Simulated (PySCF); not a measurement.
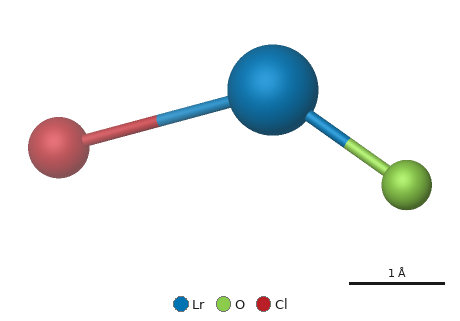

This is the input geometry for a relaxation of LrOCl. Style: ball-and-stick. Shown at a tilt.

Computed with RKS PBE0, Lr Stuttgart RSC 1997 with ECP60, O def2-SVP, Cl def2-SVP; non-relativistic Hamiltonian with scalar-relativistic core potentials; density fitting (PySCF 2.14.0).

Input file:
```
mol = gto.M(atom='''
Lr     0.17972     0.00000    -0.15498
O      1.81022     0.00000     0.57472
Cl    -2.17508     0.00000     0.89882''',
    basis={'Lr': 'Stuttgart RSC 1997', 'O': 'def2-SVP', 'Cl': 'def2-SVP'},
    ecp={'Lr': 'Stuttgart RSC 1997'},
    charge=0, spin=0)
mf = dft.RKS(mol, xc='PBE0')
mf.grids.atom_grid = (50, 194)  # f atoms: at least (60, 302), unpruned
mf = mf.density_fit()  # Lr AutoAux, O def2-universal-JKFIT, Cl def2-universal-JKFIT
mf.conv_tol = 1e-08; mf.max_cycle = 55
mf.kernel(dm0)
# quasi-Newton relaxation in Cartesian coordinates to a largest gradient under 0.00045 Eh/bohr, steps kept in the point group
```

Command:
```bash
OMP_NUM_THREADS=2 python run.py
```

What does the optimiser find from here?

O2 moves most after the best rigid fit: 0.28 Å. By element the largest moves are O 0.28 Å, Cl 0.28 Å, Lr 0.23 Å. Among the contacts that change: Lr1–Cl3 2.580 → 2.445 Å, Lr1–O2 1.786 → 1.832 Å. Among the angles between lasting bonds that change: O2–Lr1–Cl3 131.8° → 108.6°. After 6 geometry steps the energy has fallen by 7.99 kcal/mol. Largest force component: 2.8 eV/Å at the start, 0.015 eV/Å at the end. The run took 24 s on 2 threads of AMD EPYC 9R45 96-Core Processor (Zen 5) (shared host), peak memory 0.67 GiB.

The structure at the end:

```xyz
3

Lr    0.1365    0.0000   -0.3856
O     1.5817    0.0000    0.7410
Cl   -1.9034    0.0000    0.9632
```

The end point in the same view:

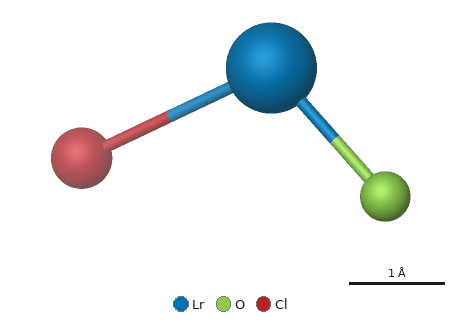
